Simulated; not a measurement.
# Where Ba sits on Zr(0001)

Ba atoms on one face of a Zr(0001) slab of four planes, one for every four atoms of the outermost plane. The atoms were relaxed with PBE. Deeper planes are drawn paler.

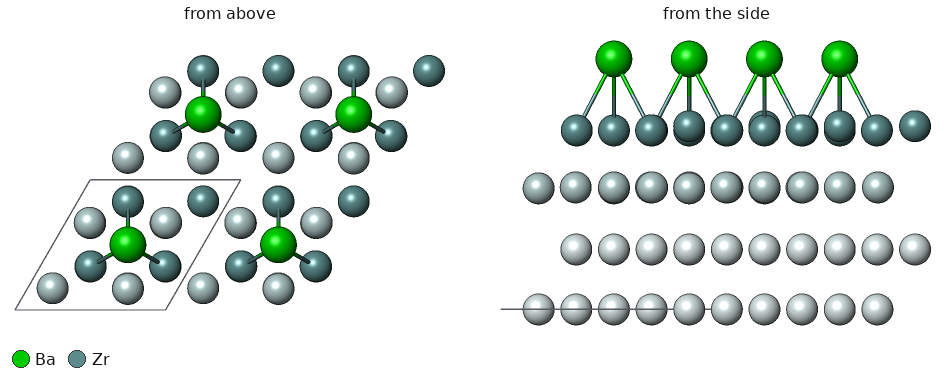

Each Ba sits in a hollow between three atoms, 3.02 Å above the outermost plane of Zr, with Ba–Zr distances of 3.58 Å. No atom of the second plane lies below it, which makes it the fcc hollow. Whether another site would be lower in energy isn't told by this run.

Run time: 2.7 min on 4 threads of Arm Neoverse V1, shared host (relaxation of atoms and DOS, PBE, BaZr16, 17 atoms, k-mesh 6×6×1, cutoff 420 eV).
